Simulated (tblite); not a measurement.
**Relaxed scan, with input and output: B₄H₉Cl**

- system: B₄H₉Cl (arachno-B4H10 (Cl for H, site b on B))
- method: GFN2-xTB relaxed scan under a harmonic restraint, gas phase (tblite 0.8.0)

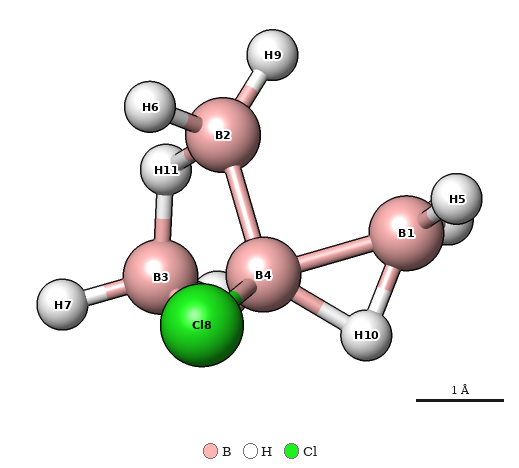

Figure 1. The structure (ball-and-stick view, seen at a tilt; atoms are numbered from 1 in the order of the input).

**Summary**

```tsv
quantity	value
outcome	converged
hardware	1 CPU thread, shared host
wall time	0.87 s
peak memory	0.18 GiB
```

**Input**
```
{"job": {"xc": "GFN2-xTB", "basis": "xTB", "coordinate": [["d", [8, 0], 1], ["d", [8, 3], -1]], "kind": "drive"}, "charge": 0, "multiplicity": 1}
B      0.525547     1.302358     1.096988
B     -0.645853    -0.768345     0.663805
B     -0.682645    -0.354658    -1.533507
B      0.848124    -0.048169     0.074616
H      1.031222     1.323814     2.150959
H     -0.350409    -1.888781     0.880895
H     -0.560786    -1.235979    -2.298644
Cl     2.346136    -1.056073     0.152830
H     -1.518317    -0.412713     1.348409
H      1.319956     1.247361     0.112799
H     -1.289009    -0.793098    -0.523344
H      0.536598    -0.018127    -1.204952
H     -0.337990     2.061342     0.877230
H     -1.200096     0.641727    -1.875368
```

The first line tells a small driver script what to run in tblite; the rest is the geometry in Å.

Launched with:
```bash
OMP_NUM_THREADS=1 python <driver script> task.json out
```

**Output**
```
point  coordinate     E/eV
  0      0.063     -382.00398
  1      0.188     -381.91318
  2      0.314     -381.81472
  3      0.441     -381.70922
  4      0.571     -381.59957
  5      0.743     -381.82989
  6      0.871     -381.83120
  7      0.999     -381.83151
```

Hardware used: one thread of Arm Neoverse V2. The machine was shared with other jobs.
